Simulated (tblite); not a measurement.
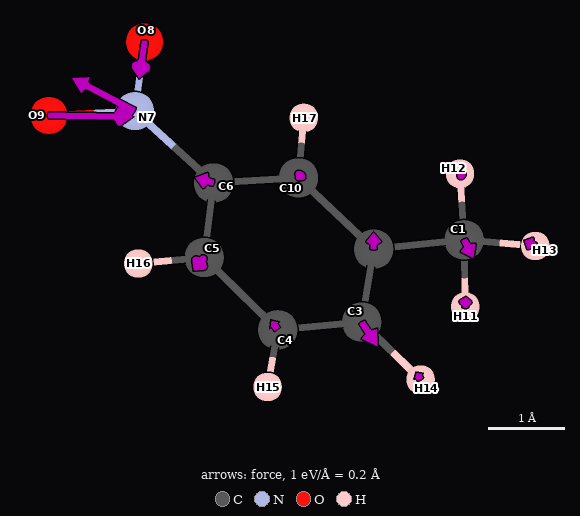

Starting geometry of C7H7NO2 with the computed forces as purple arrows. A ball-and-stick model, seen from a free direction.

Computed with GFN2-xTB geometry optimisation, gas phase in tblite. 

**What follows when this structure is relaxed?**

It isn't relaxed: the largest force vector, on an O atom, is 6.79 eV/Å. The final displacements follow the starting forces only in part (cosine between the two patterns 0.74). An O atom moves most after the best rigid fit: 0.16 Å. Largest moves by element: O 0.16 Å, H 0.08 Å, C 0.05 Å, N 0.03 Å. Among the contacts that change: N–O 1.394 → 1.213 Å, N–O 1.268 → 1.213 Å, C–H 1.131 → 1.090 Å, C–H 1.107 → 1.080 Å. Among the angles between lasting bonds that change: H–C–H 114.4° → 108.9°, C–C–H 116.4° → 121.8°, O–N–O 119.9° → 124.5°. After 31 geometry steps the energy has fallen by 24.0 kcal/mol.

The GFN2-xTB geometry optimisation behind this (17 atoms in its input) needed 0.17 s on one thread of Arm Neoverse V2, with a peak memory of 0.18 GiB. The host was shared, so the time is rough.
